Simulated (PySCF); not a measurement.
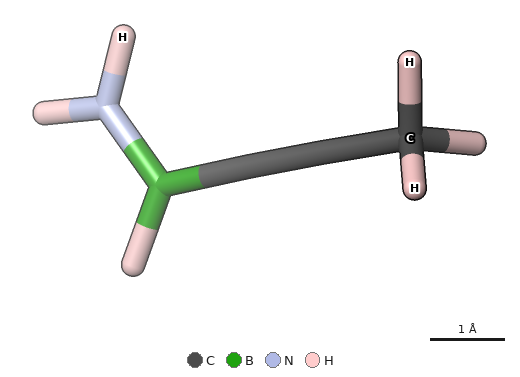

Starting structure of C₃H₆BN. Style: stick. Shown at a tilt.

The start comes from GFN2-xTB. Its atoms were then displaced at random by about 0.01 Å.

Method: PBE0-D3(BJ)/def2-SVP geometry optimisation, gas phase (PySCF).

```xyz
11

C     2.4408    0.4852    0.0832
C     1.0498    0.0334   -0.0287
C    -0.0988   -0.3644   -0.1252
B    -1.4679   -0.8730   -0.2342
N    -2.5534    0.0230   -0.2382
H     2.8802    0.5311   -0.9104
H     2.4538    1.5171    0.4943
H     3.0124   -0.1459    0.7207
H    -1.7301   -2.0185   -0.3021
H    -3.5211   -0.2355   -0.2910
H    -2.4276    1.0217   -0.1442
```

> Where does the relaxation end?

H8 moves most after the best rigid fit: 0.17 Å. Largest moves by element: H 0.17 Å, B 0.07 Å, C 0.05 Å, N 0.05 Å. Among the contacts that change: C3–B4 1.465 → 1.530 Å, C1–H8 1.064 → 1.101 Å, B4–H9 1.177 → 1.211 Å, C1–C2 1.467 → 1.452 Å. Bond angles that change, for instance: H6–C1–H8 110.8° → 107.6°, C3–B4–H9 123.4° → 120.6°, B4–N5–H10 125.5° → 122.7°. The energy falls by 3.17 kcal/mol in 6 geometry steps. Cost: 15 s on 1 thread of Arm Neoverse V2, with other jobs on the host.

The structure at the end:

```xyz
11

C     2.4523    0.5012    0.0769
C     1.0754    0.0493   -0.0095
C    -0.0799   -0.3358   -0.0833
B    -1.5169   -0.8507   -0.1849
N    -2.5951    0.0284   -0.2668
H     2.8769    0.6486   -0.9291
H     2.5287    1.4597    0.6140
H     3.0833   -0.2345    0.6002
H    -1.7467   -2.0399   -0.1988
H    -3.5530   -0.2866   -0.3345
H    -2.4869    1.0345   -0.2600
```

The end point in the same view:

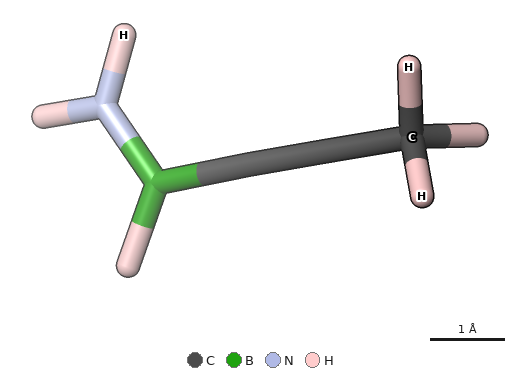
